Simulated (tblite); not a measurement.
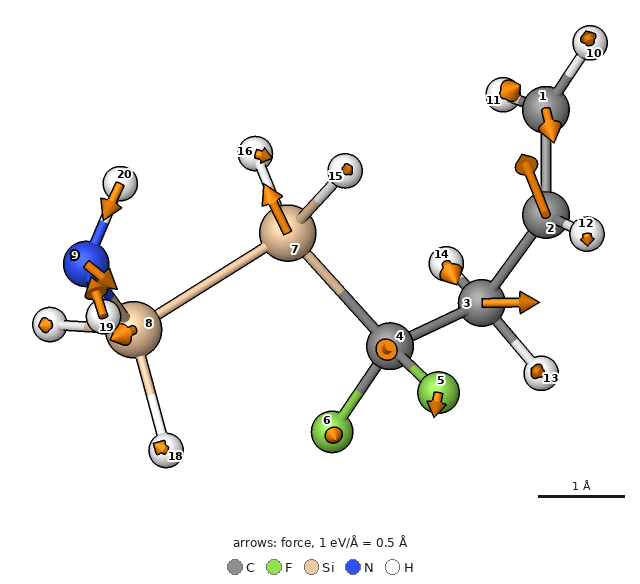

Starting geometry of C4H11F2NSi2 with the computed forces as orange arrows. Style: ball-and-stick. Shown at a tilt.

These are results of tblite 0.8.0, GFN2-xTB geometry optimisation, gas phase, not measurements. 

> Is this structure relaxed? If not, where do the atoms go?

It isn't relaxed: the largest force vector, on a C atom, is 2.46 eV/Å. The final displacements have little in common with the starting forces (cosine between the two patterns 0.16). An H atom moves most after the best rigid fit: 1.49 Å. By element the largest moves are H 1.49 Å, Si 0.62 Å, F 0.59 Å, C 0.34 Å, N 0.34 Å. Near-neighbour distances that change, for instance: C–Si 1.875 → 1.939 Å, Si–Si 2.247 → 2.309 Å, N–Si 1.774 → 1.727 Å, C–C 1.485 → 1.522 Å. Among the angles between lasting bonds that change: C–Si–H 113.0° → 102.7°, C–C–C 114.8° → 124.3°, N–Si–H 112.7° → 103.5°. Among other motions, groups turn about Si–Si by about 50°. Over 198 geometry steps the energy falls by 0.698 eV.

Timing: the GFN2-xTB geometry optimisation behind this (20 atoms in its input) took 3.1 s (wall time) on one thread of Arm Neoverse N1, with a peak memory of 0.18 GiB. The host was shared with other jobs.
